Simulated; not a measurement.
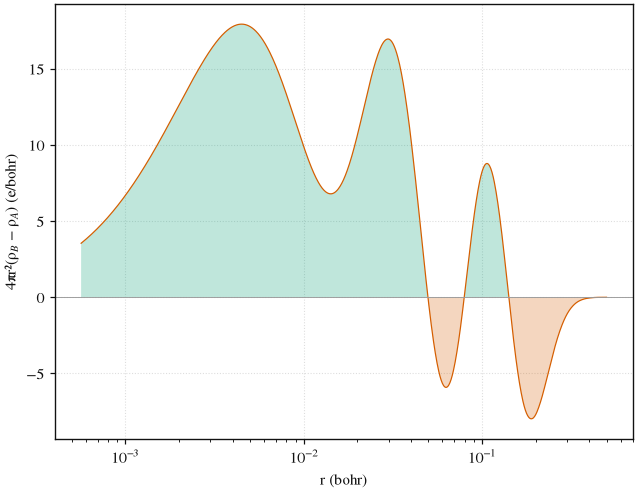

Two nuclei with the same 19 electrons, [Ar] 3d1 (open shells shared over both j by 2j + 1), were computed: Ac⁷⁰⁺; Pu⁷⁵⁺. All numbers are computed, not measured: Dirac Kohn-Sham, PBE, spin-unpolarised, spherical densities, point nucleus (the in-house radial solver).

The plot shows the radial density of run B less that of run A; on the logarithmic r axis, areas aren't charges.

**Assign A and B and describe the change of the density.**

A is Ac⁷⁰⁺; B is Pu⁷⁵⁺. B holds 0.90 electrons more than A where the difference is positive (most at r = 0.0045 bohr) and 0.90 electrons fewer where it is negative (most at r = 0.19 bohr), with no net change. The larger nuclear charge draws every shell in.

Two timed runs behind this took 0.06 s of wall time each, on one thread (processor not recorded).
